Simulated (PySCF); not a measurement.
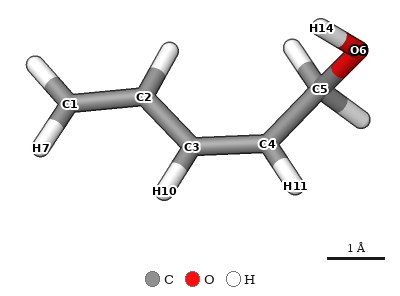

This is the input geometry for a relaxation of C$_{5}$H$_{8}$O. The picture is a stick view, seen at a tilt.

The start comes from MMFF94s.

Method: PySCF 2.14.0, density-fitted response routines, PBE0-D3(BJ)/def2-SVP geometry optimisation, gas phase.

```xyz
14

C     2.4884    0.6794   -0.6334
C     1.3122    0.3523   -0.0845
C     0.2700   -0.3216   -0.8211
C    -0.9348   -0.6823   -0.3520
C    -1.4985   -0.4969    1.0175
O    -2.6560    0.3177    0.9121
H     2.7283    0.4559   -1.6682
H     3.2483    1.1858   -0.0462
H     1.1423    0.6070    0.9576
H     0.4920   -0.5556   -1.8627
H    -1.6085   -1.1875   -1.0436
H    -1.7968   -1.4646    1.4318
H    -0.8096   -0.0277    1.7229
H    -2.3774    1.1381    0.4697
```

### What does the optimiser find from here?

The largest move after the best rigid fit is that of H14, 0.27 Å. By element the largest moves are H 0.27 Å, O 0.15 Å, C 0.07 Å. Near-neighbour distances that change, for instance: C5–H13 1.092 → 1.106 Å, C5–O6 1.419 → 1.406 Å, C2–C3 1.443 → 1.454 Å, O6–H14 0.973 → 0.963 Å. Bond angles that change, for instance: C4–C5–O6 108.1° → 111.8°, O6–C5–H13 108.4° → 112.0°, C4–C5–H13 114.1° → 111.4°. After 7 geometry steps the energy has fallen by 1.43 kcal/mol. Largest force component: 0.88 eV/Å at the start, 0.017 eV/Å at the end.

Final geometry:

```xyz
14

C     2.5375    0.6389   -0.6136
C     1.3372    0.3490   -0.0904
C     0.2706   -0.2964   -0.8391
C    -0.9446   -0.6468   -0.3773
C    -1.4923   -0.4407    0.9993
O    -2.7402    0.2064    0.9744
H     2.7802    0.3915   -1.6520
H     3.3154    1.1281   -0.0230
H     1.1431    0.6090    0.9555
H     0.5003   -0.5174   -1.8881
H    -1.6466   -1.1243   -1.0707
H    -1.6722   -1.4225    1.4699
H    -0.7662    0.0850    1.6478
H    -2.6222    1.0405    0.5072
```

The end point in the same view:

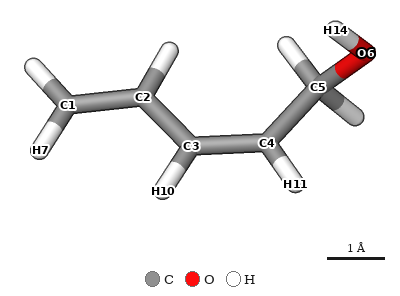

Run time: the PBE0-D3(BJ)/def2-SVP geometry optimisation behind this (14 atoms in its input) took 38 s on one thread (processor not recorded).
